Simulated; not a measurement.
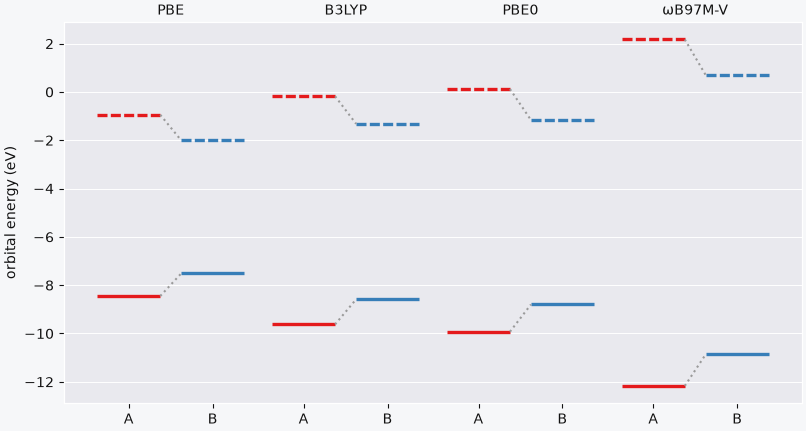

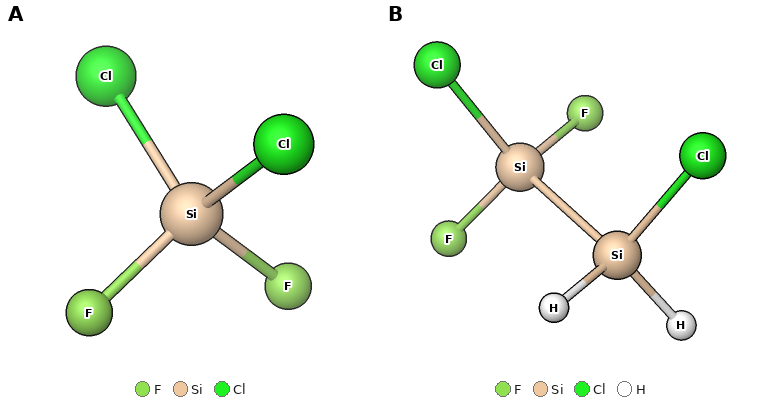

One change: A, SiCl₂F₂ (SMILES F[Si](F)(Cl)Cl), becomes B, Si₂H₂Cl₂F₂ (SMILES F[Si](F)(Cl)[SiH2]Cl). Cl on Si is replaced by SiH₂Cl (bound through Si). HOMO (solid) and LUMO (dashed) computed in def2-TZVPP at PBE0-D4/def2-TZVP geometries, both minima by their frequencies, gas phase. Empty levels above zero depend strongly on the basis.

> What does the change do to HOMO and LUMO?

PBE: the HOMO rises by 0.94 eV, the LUMO falls by 1.06 eV, and the separation goes from 7.50 to 5.50 eV. B3LYP: the HOMO rises by 1.04 eV, the LUMO falls by 1.14 eV, and the separation goes from 9.44 to 7.26 eV. PBE0: the HOMO rises by 1.13 eV, the LUMO falls by 1.28 eV, and the separation goes from 10.04 to 7.63 eV. ωB97M-V: the HOMO rises by 1.31 eV, the LUMO falls by 1.48 eV, and the separation goes from 14.34 to 11.55 eV.

> Do the functionals agree on the effect?

They agree on the direction for both levels; the HOMO shift lies between 0.94 and 1.31 eV and the LUMO shift between −1.48 and −1.06 eV, while the separations themselves differ by up to 6.8 eV between functionals.

Known limits of this run: one conformer of each flexible molecule.
